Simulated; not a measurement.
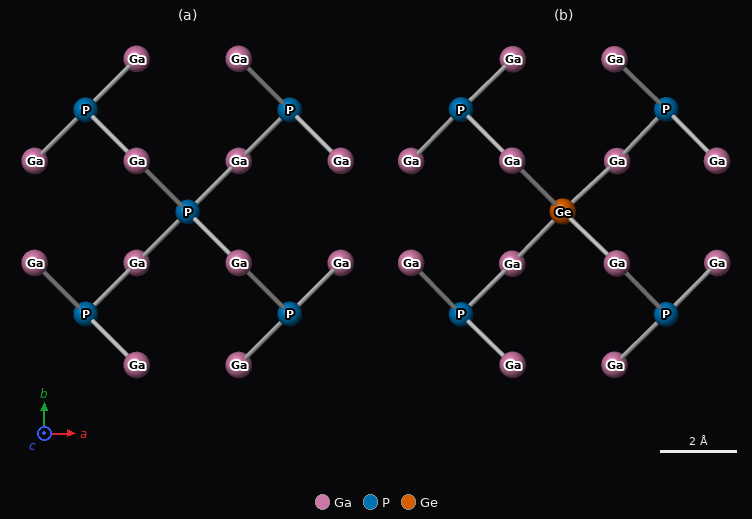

Left: perfect GaP. Right: the same region with one point defect, after relaxing the atoms in a supercell of 64 sites. The picture is a ball-and-stick view of the atoms within 5.4 Å of one point, in a slice 4.2 Å thick across the line of sight, seen along the c axis.

Computed with DFT, PBEsol, PAW, plane waves. Settings: plane-wave cutoff 420 eV; k-point mesh 1 × 1 × 1; mesh shifted by (0.25, 0.25, 0.25); collinear spin. Fermi-Dirac smearing of 0.01 eV. The axes drawn are those of the host's conventional cell.

What kind of defect was made?

A phosphorus atom is replaced by germanium.

The charge state of the cell is 0.

What does the relaxation do around it?

In the host the P atom has 4 Ga at 2.35 Å; the Ge atom ends with 4 Ga at 2.37 to 2.44 Å. Of the host's atoms, a gallium atom moves furthest from its site, by 0.06 Å. The cell's net moment is 1.00 μB.

The PBEsol relaxation behind this (64 atoms in its input) needed 6.2 s (wall time) on one NVIDIA GB200 GPU, with 8 threads of Arm Neoverse V2. The machine was shared, and the program was a development build.
